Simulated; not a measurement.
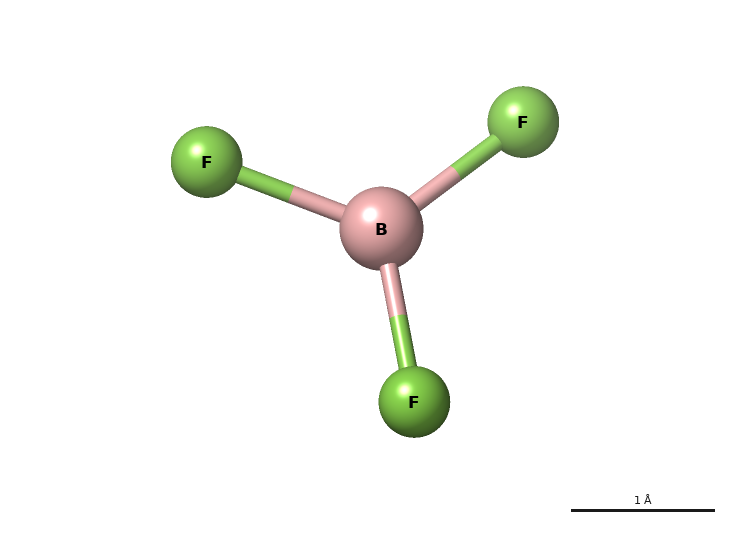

The picture shows a molecular structure as a ball-and-stick model. Every bond is drawn as one stick, whatever its order.

The computed structure is the end point of a PBE0-D4/def2-TZVP optimisation. No frequency run is at hand to confirm it as a minimum.

Describe the molecule.

The molecule is BF3. This geometry has D3h symmetry. All atoms lie on one plane. Coordination: 1 B trigonal planar.

Time and hardware: the PBE0-D4/def2-TZVP relaxation behind this (4 atoms in its input) took 1.9 s of wall time on 4 threads of Intel Xeon Platinum 8488C. The host was shared, and the program was a development build.
